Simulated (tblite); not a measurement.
# Relaxed scan, with input and output: C₉H₁₂MoO₃

- system: C₉H₁₂MoO₃ (mer-Mo(C2H4)3(CO)3)
- method: GFN2-xTB relaxed scan under a harmonic restraint, gas phase (tblite 0.8.0)

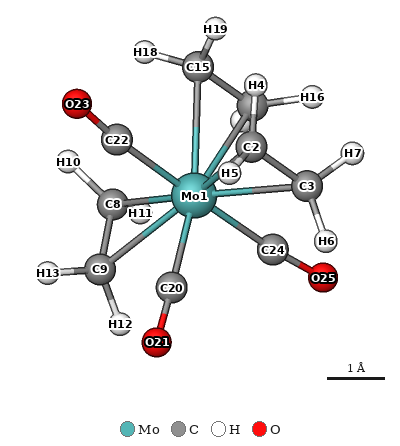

Fig. 1: The input geometry (ball-and-stick view, seen at a tilt; atoms are numbered from 1 in the order of the input). Sticks mark near contacts.

### Input
```
{"job": {"xc": "GFN2-xTB", "basis": "xTB", "coordinate": [["t", [[1, 2], 0, [13, 14], 13], 0.25], ["t", [[7, 8], 0, [13, 14], 13], 0.25], ["t", [21, 0, [13, 14], 13], 0.25], ["t", [23, 0, [13, 14], 13], 0.25]], "kind": "drive"}, "charge": 0, "multiplicity": 1}
Mo    -0.317088     0.035305    -0.044807
C     -0.304722     0.804856     2.125750
C     -0.466411    -0.583721     2.168300
H      0.629156     1.226392     2.489134
H     -1.169536     1.427793     2.334481
H     -1.449791    -0.977710     2.407776
H      0.348213    -1.185653     2.563281
C      0.183651    -0.091665    -2.265475
C     -1.204526     0.071664    -2.189596
H      0.764473     0.743782    -2.649855
H      0.555397    -1.059865    -2.593251
H     -1.841788    -0.778547    -2.420155
H     -1.632464     1.029009    -2.476762
C      1.852772    -0.902288     0.122922
C      2.011363     0.459335     0.080533
H      2.000006    -1.424557     1.062533
H      2.067846    -1.494468    -0.758314
H      2.350210     0.931269    -0.833820
H      2.281145     0.990623     0.987346
C     -2.243941     0.258546    -0.060850
O     -3.379698     0.388767    -0.115521
C     -0.075634     1.978879    -0.090551
O      0.100686     3.103260    -0.007504
C     -0.527885    -1.910923     0.030459
O     -0.614038    -3.038502     0.183416
```

The first line tells a small driver script what to run in tblite; the rest is the geometry in Å.

Hardware: 1 CPU thread, shared host.

Launch command:
```bash
OMP_NUM_THREADS=1 python <driver script> task.json out
```

### Log
```
point  coordinate     E/eV
  0     59.500    -1078.64150
  1     74.200    -1078.56546
  2     89.500    -1078.48927
  3    104.900    -1078.46232
  4    120.000    -1078.46264
  5    134.900    -1078.46188
  6    150.000    -1078.46270
  7    165.000    -1078.46234
  8    180.400    -1078.48921
  9    195.800    -1078.56471
 10    210.500    -1078.64169
 11    224.900    -1078.66476
```

### Results in brief

```json
{"quantity": "outcome", "value": "converged"}
{"quantity": "wall time", "value": "11 s"}
{"quantity": "peak memory", "value": "0.17 GiB"}
```

Hardware: one thread of Arm Neoverse N1. The machine was shared with other jobs.
